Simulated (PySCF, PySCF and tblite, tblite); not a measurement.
# C3H5NO: conformers and averaged spectra, part 3 of 3

PySCF and tblite. Atoms count from 0. The steps go on from the part before.

## (20) Couplings, conformer 2: B3LYP/pcSseg-1+pcJ-1

The job: settings as JSON, then the geometry in Å.

```
{"job": {"xc": "B3LYP", "basis": {"default": "pcSseg-1", "H": "pcJ-1"}, "nuclei": ["H", "F", "P", "Si", "B"], "kind": "j"}, "charge": 0, "multiplicity": 1}
N      2.724054     0.270757    -0.648347
C      1.746719    -0.064893    -0.127306
C      0.493530    -0.448293     0.505490
C     -0.651517     0.529196     0.207121
O     -1.820502     0.165798     0.874608
H      0.225342    -1.461552     0.160564
H      0.639633    -0.509486     1.595624
H     -0.790510     0.610408    -0.887682
H     -0.370837     1.530796     0.566467
H     -2.187029    -0.618076     0.451762
```

Standard output:

```text
coarse grid: 8512 points
cycle   1  E = -247.1090810771  dE =  5.582e-01  |g| = 7.482e-01  |ddm| = 2.532e+00
cycle   2  E = -246.8219832887  dE =  2.871e-01  |g| = 1.405e+00  |ddm| = 1.938e+00
cycle   3  E = -247.2037548605  dE = -3.818e-01  |g| = 2.648e-01  |ddm| = 1.399e+00
cycle   4  E = -247.2174033302  dE = -1.365e-02  |g| = 8.346e-02  |ddm| = 2.016e-01
cycle   5  E = -247.2187258661  dE = -1.323e-03  |g| = 1.924e-02  |ddm| = 7.255e-02
cycle   6  E = -247.2188095214  dE = -8.366e-05  |g| = 3.460e-03  |ddm| = 1.788e-02
cycle   7  E = -247.2188119019  dE = -2.381e-06  |g| = 1.017e-03  |ddm| = 2.864e-03
final grid: 82688 points
cycle   8  E = -247.2676626122  dE = -2.437e-05  |g| = 5.339e-03  |ddm| = 1.528e-02
cycle   9  E = -247.2676582391  dE =  4.373e-06  |g| = 6.981e-03  |ddm| = 8.102e-03
cycle  10  E = -247.2676689719  dE = -1.073e-05  |g| = 1.198e-03  |ddm| = 4.936e-03
cycle  11  E = -247.2676692252  dE = -2.533e-07  |g| = 4.032e-04  |ddm| = 1.043e-03
cycle  12  E = -247.2676692538  dE = -2.861e-08  |g| = 1.654e-04  |ddm| = 3.060e-04
cycle  13  E = -247.2676692590  dE = -5.199e-09  |g| = 2.654e-05  |ddm| = 1.201e-04
cycle  14  E = -247.2676692591  dE = -1.434e-10  |g| = 6.119e-06  |ddm| = 2.801e-05
converged SCF energy = -247.2676692591

Indirect spin-spin couplings (Hz)
  i      j    bonds     total        FC       PSO       DSO        SD
  5 H    6 H    2    -18.301   -18.284     2.031    -2.048         -
  5 H    7 H    3      5.491     5.571     0.393    -0.473         -
  5 H    8 H    3     14.097    14.514     2.416    -2.833         -
  6 H    7 H    3     13.078    13.490     2.411    -2.824         -
  6 H    8 H    3      5.662     5.716     0.318    -0.372         -
  6 H    9 H    4     -0.443    -0.184     0.981    -1.240         -
  7 H    8 H    2    -13.923   -13.816     1.859    -1.966         -
  7 H    9 H    3      4.260     4.432     0.519    -0.692         -
  8 H    9 H    3     17.130    17.723     4.034    -4.627         -
```

Run time: 5.8 s. Hardware: 1 thread of Arm Neoverse V2, shared host; peak memory 0.64 GiB.

This run: HOMO -8.31 eV, LUMO 0.12 eV; dipole 3.52 D.

## (21) Couplings, conformer 3: B3LYP/pcSseg-1+pcJ-1

The job: settings as JSON, then the geometry in Å.

```
{"job": {"xc": "B3LYP", "basis": {"default": "pcSseg-1", "H": "pcJ-1"}, "nuclei": ["H", "F", "P", "Si", "B"], "kind": "j"}, "charge": 0, "multiplicity": 1}
N      2.903802     0.061095     0.520499
C      1.783093    -0.208526     0.620533
C      0.367378    -0.527047     0.727142
C     -0.502715     0.336223    -0.177623
O     -1.822373    -0.074889     0.028188
H      0.213312    -1.588032     0.473401
H      0.043778    -0.397696     1.772338
H     -0.176134     0.202918    -1.227400
H     -0.345805     1.402134     0.079124
H     -2.399506     0.441827    -0.541607
```

Standard output:

```text
coarse grid: 8512 points
cycle   1  E = -247.1114977118  dE =  5.641e-01  |g| = 7.449e-01  |ddm| = 2.524e+00
cycle   2  E = -246.8408858802  dE =  2.706e-01  |g| = 1.377e+00  |ddm| = 1.911e+00
cycle   3  E = -247.2046000351  dE = -3.637e-01  |g| = 2.621e-01  |ddm| = 1.345e+00
cycle   4  E = -247.2179270624  dE = -1.333e-02  |g| = 8.139e-02  |ddm| = 2.030e-01
cycle   5  E = -247.2192075161  dE = -1.280e-03  |g| = 1.730e-02  |ddm| = 7.008e-02
cycle   6  E = -247.2192751892  dE = -6.767e-05  |g| = 3.243e-03  |ddm| = 1.561e-02
cycle   7  E = -247.2192772999  dE = -2.111e-06  |g| = 1.019e-03  |ddm| = 2.644e-03
final grid: 82688 points
cycle   8  E = -247.2680733266  dE = -2.594e-05  |g| = 5.204e-03  |ddm| = 1.558e-02
cycle   9  E = -247.2680695180  dE =  3.809e-06  |g| = 6.630e-03  |ddm| = 7.804e-03
cycle  10  E = -247.2680794680  dE = -9.950e-06  |g| = 1.147e-03  |ddm| = 4.540e-03
cycle  11  E = -247.2680797099  dE = -2.420e-07  |g| = 3.705e-04  |ddm| = 9.791e-04
cycle  12  E = -247.2680797348  dE = -2.482e-08  |g| = 1.439e-04  |ddm| = 2.748e-04
cycle  13  E = -247.2680797386  dE = -3.806e-09  |g| = 2.624e-05  |ddm| = 1.076e-04
cycle  14  E = -247.2680797387  dE = -1.362e-10  |g| = 5.589e-06  |ddm| = 2.680e-05
converged SCF energy = -247.2680797387

Indirect spin-spin couplings (Hz)
  i      j    bonds     total        FC       PSO       DSO        SD
  5 H    6 H    2    -18.794   -18.775     2.012    -2.031         -
  5 H    7 H    3      5.898     5.971     0.324    -0.397         -
  5 H    8 H    3     13.995    14.407     2.444    -2.857         -
  5 H    9 H    4     -0.570    -0.192     2.233    -2.610         -
  6 H    7 H    3     14.031    14.445     2.443    -2.857         -
  6 H    8 H    3      5.889     5.963     0.327    -0.401         -
  6 H    9 H    4     -0.565    -0.188     2.265    -2.642         -
  7 H    8 H    2     -8.449    -8.353     1.877    -1.973         -
  7 H    9 H    3      1.376     1.605     0.815    -1.044         -
  8 H    9 H    3      1.042     1.284     0.879    -1.122         -
```

Run time: 5.8 s. Hardware: 1 thread of Arm Neoverse V2, shared host; peak memory 0.64 GiB.

This run: HOMO -8.21 eV, LUMO 0.39 eV; dipole 3.82 D.

## (22) Couplings, conformer 4: B3LYP/pcSseg-1+pcJ-1

The job: settings as JSON, then the geometry in Å.

```
{"job": {"xc": "B3LYP", "basis": {"default": "pcSseg-1", "H": "pcJ-1"}, "nuclei": ["H", "F", "P", "Si", "B"], "kind": "j"}, "charge": 0, "multiplicity": 1}
N      2.342700     0.053059    -1.383480
C      1.533568    -0.140348    -0.579582
C      0.517714    -0.374075     0.439433
C     -0.732735     0.492681     0.261671
O     -1.334624     0.345363    -0.984639
H      0.246642    -1.443990     0.415620
H      0.963908    -0.189630     1.430754
H     -0.453362     1.553554     0.352482
H     -1.421592     0.266855     1.099595
H     -1.653337    -0.558815    -1.074382
```

Standard output:

```text
coarse grid: 8512 points
cycle   1  E = -247.1037950574  dE =  5.668e-01  |g| = 7.572e-01  |ddm| = 2.525e+00
cycle   2  E = -246.8062372911  dE =  2.976e-01  |g| = 1.422e+00  |ddm| = 1.778e+00
cycle   3  E = -247.2026468574  dE = -3.964e-01  |g| = 2.655e-01  |ddm| = 1.272e+00
cycle   4  E = -247.2162813678  dE = -1.363e-02  |g| = 8.675e-02  |ddm| = 2.068e-01
cycle   5  E = -247.2176984218  dE = -1.417e-03  |g| = 1.950e-02  |ddm| = 7.123e-02
cycle   6  E = -247.2177819103  dE = -8.349e-05  |g| = 4.029e-03  |ddm| = 1.692e-02
cycle   7  E = -247.2177852957  dE = -3.385e-06  |g| = 8.821e-04  |ddm| = 3.182e-03
final grid: 82688 points
cycle   8  E = -247.2662370140  dE = -2.627e-05  |g| = 4.702e-03  |ddm| = 1.547e-02
cycle   9  E = -247.2662343232  dE =  2.691e-06  |g| = 5.914e-03  |ddm| = 7.320e-03
cycle  10  E = -247.2662420718  dE = -7.749e-06  |g| = 6.277e-04  |ddm| = 3.890e-03
cycle  11  E = -247.2662421368  dE = -6.496e-08  |g| = 2.156e-04  |ddm| = 6.031e-04
cycle  12  E = -247.2662421413  dE = -4.533e-09  |g| = 1.346e-04  |ddm| = 1.843e-04
cycle  13  E = -247.2662421449  dE = -3.637e-09  |g| = 3.908e-05  |ddm| = 9.889e-05
cycle  14  E = -247.2662421452  dE = -3.181e-10  |g| = 5.745e-06  |ddm| = 3.219e-05
converged SCF energy = -247.2662421452

Indirect spin-spin couplings (Hz)
  i      j    bonds     total        FC       PSO       DSO        SD
  5 H    6 H    2    -19.652   -19.617     2.045    -2.080         -
  5 H    7 H    3     14.542    14.963     2.404    -2.825         -
  5 H    8 H    3      5.811     5.871     0.280    -0.340         -
  5 H    9 H    4      0.186     0.019    -1.159     1.326         -
  6 H    7 H    3      2.710     2.752     0.290    -0.332         -
  6 H    8 H    3      1.753     1.780     0.187    -0.214         -
  6 H    9 H    4     -1.065    -0.758     1.610    -1.917         -
  7 H    8 H    2    -13.805   -13.672     1.917    -2.050         -
  7 H    9 H    3     17.786    18.368     4.085    -4.667         -
  8 H    9 H    3      2.564     2.783     0.789    -1.009         -
```

Run time: 5.9 s. Hardware: 1 thread of Arm Neoverse V2, shared host; peak memory 0.65 GiB.

This run: HOMO -8.23 eV, LUMO -0.02 eV; dipole 4.94 D.

## (23) Boltzmann average: properties at PBE0/pcSseg-2

The job: settings as JSON, then the geometry in Å.

```
{"job": {"study": "conf", "smiles": "N#CCCO", "search": {"seed": 3985, "n_embed": 90, "ff_keep": 18, "window": 4.0, "nmax": 7, "temps": [250, 273.15, 298.15, 323.15, 373.15], "t_ref": 298.15, "order": 0.0005, "geom": true}, "level": {"nmr": {"xc": "PBE0", "basis": "pcSseg-2"}, "sp": {"xc": "PBE0", "basis": "def2-TZVP"}, "j": {"xc": "B3LYP", "basis": {"default": "pcSseg-1", "H": "pcJ-1"}, "nuclei": ["H", "F", "P", "Si", "B"], "top": 4}}, "kind": "conf"}, "charge": 0, "multiplicity": 1}
N      2.295794     1.152759    -0.153205
C      1.493059     0.322536    -0.233407
C      0.421664    -0.662352    -0.305035
C     -0.850979    -0.146346     0.378840
O     -1.334152     1.022734    -0.201361
H      0.213722    -0.871895    -1.366401
H      0.762823    -1.600836     0.161147
H     -0.656953    -0.032338     1.463167
H     -1.633678    -0.912193     0.268280
H     -0.702417     1.732587    -0.034554
```

Standard output:

```text
conformer  sym    E(xTB)   E(DFT)   G(298.15 K)  weight  dipole/D
    1     C1      0.000    0.000    0.000   0.7329    3.178
    2     C1      0.627    1.388    1.312   0.0800    3.620
    3     Cs      1.220    1.063    1.191   0.0982    3.905
    4     C1      1.663    2.204    2.076   0.0220    4.958
    5     C1      2.365    1.766    1.418   0.0669    4.830

mean shielding (ppm) by class
class atoms           250 K   273.15 K   298.15 K   323.15 K   373.15 K
  0 N  0            -41.733    -41.663    -41.592    -41.526    -41.411
  1 C  1             57.686     57.752     57.819      57.88     57.985
  2 C  2            159.871    159.934    159.995     160.05    160.142
  3 C  3            121.098    121.065    121.031    120.999    120.945
  4 O  4            296.719    296.682     296.64    296.595    296.507
  5 H  5,6           28.929     28.929     28.929      28.93     28.931
  6 H  7,8           27.549     27.546     27.542     27.538     27.532
  7 H  9             30.112     30.145      30.18     30.213     30.271
```

Hardware: 1 thread of Arm Neoverse V2, shared host.

The search (ETKDG and KDG, MMFF94s, GFN2-xTB) embedded 90 structures, kept 5 distinct ones after the force field and 5 after xTB; 5 were carried on (window 4.0 kcal/mol at the search's own energies). Energies: PBE0/def2-TZVP with D3(BJ).

Conformer by conformer (298 K):

```tsv
no.	group	mirror pair	ΔE xTB	ΔE DFT	ΔG	weight (%)	μ (D)	C1–C2–C3–O4 (°)	C2–C3–O4–H9 (°)	A, B, C (GHz)
1	C1	yes	0.00	0.00	0.00	73.3	3.18	60	-67	10.83, 3.45, 2.83
2	C1	yes	0.63	1.39	1.31	8.0	3.62	-177	-72	26.59, 2.31, 2.20
3	Cs	no	1.22	1.06	1.19	9.8	3.90	-180	-179	27.40, 2.33, 2.21
4	C1	yes	1.66	2.20	2.08	2.2	4.96	56	64	11.24, 3.26, 2.74
5	C1	yes	2.37	1.77	1.42	6.7	4.83	65	-164	11.55, 3.25, 2.76
```

Energies in kcal/mol. ΔG holds xTB vibrations and rotation, symmetry numbers and mirror pairs.

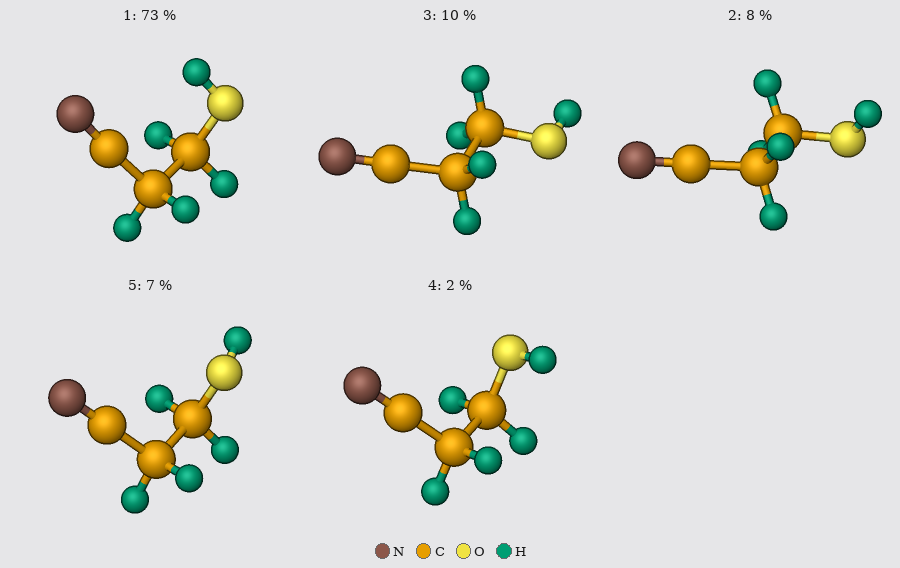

The conformers with their weights.

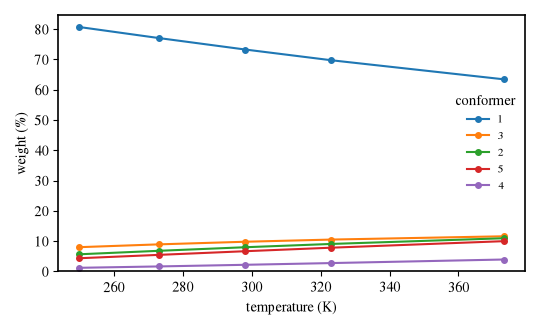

Weights against temperature.

Other ways of weighting, at the same temperature:

```tsv
scheme	1	3	2	5	4	mean μ (D)
DFT free energy	73	10	8	7	2	3.43
DFT energy, symmetry counted	80	7	8	4	2	3.36
DFT energy alone	75	12	7	4	2	3.40
xTB energy, symmetry counted	67	4	23	1	4	3.40
xTB free energy	62	6	25	2	5	3.45
lowest conformer only	100	0	0	0	0	3.18
equal weights	20	20	20	20	20	4.10
conformers found from three starts alone	0	0	0	75	25	4.86
```

Shifts against references run at the same level (¹⁵N NH3 261.7, ¹⁷O H2O 328.2, ¹³C TMS 184.1, ¹H TMS 31.25 ppm of shielding), by class of atoms, at 298 K:

```tsv
atoms	environment	no. 1	no. 3	no. 2	average
C1	nitrile carbon	126.8	124.7	123.8	126.3
C3	sp3 CH2 bonded to O	62.8	63.9	64.2	63.1
C2	sp3 CH2 α to a nitrile	24.7	21.1	24.3	24.1
H7, H8	hydrogen on an sp3 CH2 bonded to O	3.67	3.83	3.75	3.70
H5, H6	hydrogen on an sp3 CH2 α to a nitrile	2.31	2.41	2.26	2.32
H9	hydrogen on an alcohol oxygen	1.31	0.43	0.29	1.07
N0	nitrile nitrogen	303.8	301.7	302.9	303.3
O4	alcohol oxygen	31.4	27.7	40.3	31.5
```

Couplings (Hz, B3LYP/pcSseg-1+pcJ-1; one pair named for each class), from conformers that hold 93 % of the weight:

```tsv
pair	bonds	no. 1	no. 3	no. 2	average
H5–H6	2	-18.7	-18.8	-18.3	-18.7
H7–H8	2	-13.5	-8.4	-13.9	-13.0
H7–H9	3	10.2	1.2	10.7	9.3
H5–H7	3	7.8	5.9	5.6	7.4
H5–H8	3	4.0	14.0	13.6	5.9
H5–H9	4	-0.7	-0.6	-0.2	-0.7
```

Effective distances for nuclear Overhauser effects, ⟨r⁻⁶⟩^(−1/6) over all pairs of two classes (Å): H7···H9 2.46; H5···H7 2.59; H5···H9 3.21.

## (24) Results

What follows sums up all 3 parts.

```
                           quantity                                                value
                         conformers  5; the first in weight is no. 1 (C1), 73 % at 298 K
            root-mean-square dipole                                               3.47 D
averaged ¹³C shifts (PBE0/pcSseg-2)                                126.3, 63.1, 24.1 ppm
 averaged ¹H shifts (PBE0/pcSseg-2)                                 3.70, 2.32, 1.07 ppm
```

In words: At 298 K conformer 1 holds 73 % of the ensemble (81 % at 250 K, 63 % at 373 K). Among conformers over 5 %, H9 differs by 1.02 ppm, while the average moves by 0.16 ppm from 250 to 373 K. Among vicinal couplings, H5–H8 differs most between the conformers listed (4.0 for no. 1, 14.0 for no. 3, 13.6 for no. 2; average 5.9 Hz). Protons on O, N, S or Se exchange and bind to solvent, so their values hold for the lone molecule only.
